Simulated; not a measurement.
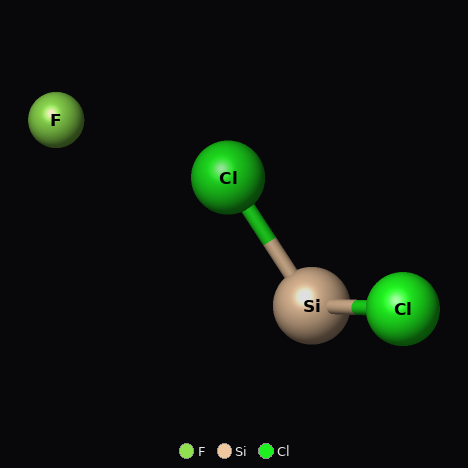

Charge −1, singlet. The computed structure is the end point of a PBE0-D4/def2-TZVPD optimisation. No frequency run is at hand to confirm it as a minimum. Method: RKS PBE0-D4/def2-TZVPPD.

Question: What is the HOMO energy (Kohn–Sham orbital)?

Answer: −1.54 eV.

The PBE0-D4/def2-TZVPPD run behind this (4 atoms in its input) took 3.6 s (wall time) on 2 threads of Arm Neoverse V2. The host was shared, and the program was a development build.
